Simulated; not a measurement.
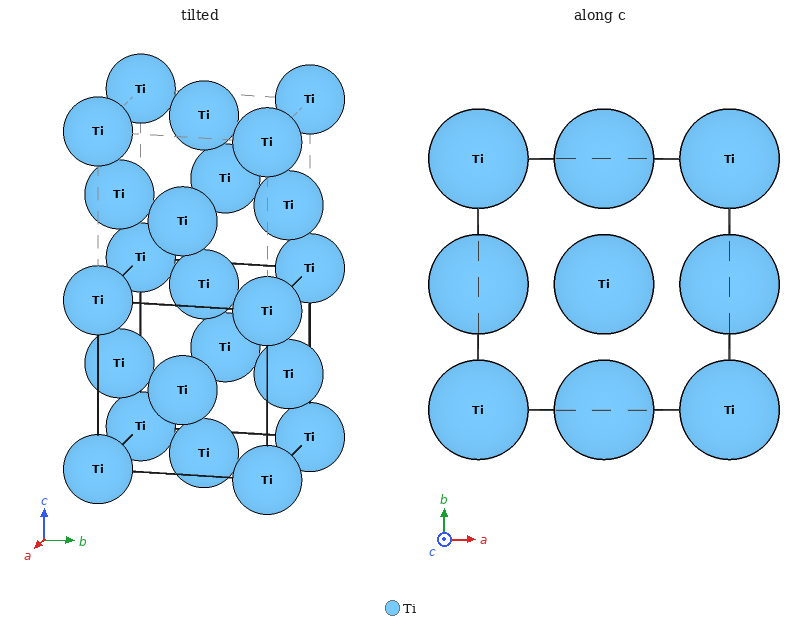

This spheres-only model is shown slightly off an axis and along the c axis. Shown are 1×1×2 repeats of the conventional unit cell, one of them outlined in solid lines.

Ti, space group Fm-3m (No. 225), a = 4.13 Å, b = 4.13 Å, c = 4.13 Å, α = 90.00°, β = 90.00°, γ = 90.00°.

Run with an electronic-structure code, DFT PBE, scalar-relativistic, plane waves, PAW and these settings: a basis cut at 600 eV, k-points about 0.15 Å⁻¹ apart, Gaussian smearing of 0.05 eV, no spin polarisation.

### What does the calculation say: metal or gapped?

A metal: bands cross the Fermi level.

### How far is the cell from zero pressure?

The computed pressure is -1.6 GPa (stretched: it would shrink).

It goes back to a structure type filled with this element by a generator (whether the element takes this form wasn't checked). Earlier steps of the study may have refined or changed the cell and positions. An electronic-structure calculation with the program was run on it.

Run time: the PBE single point behind this needed 2.1 s of wall time on 2 threads (processor not recorded). The program was a development build.
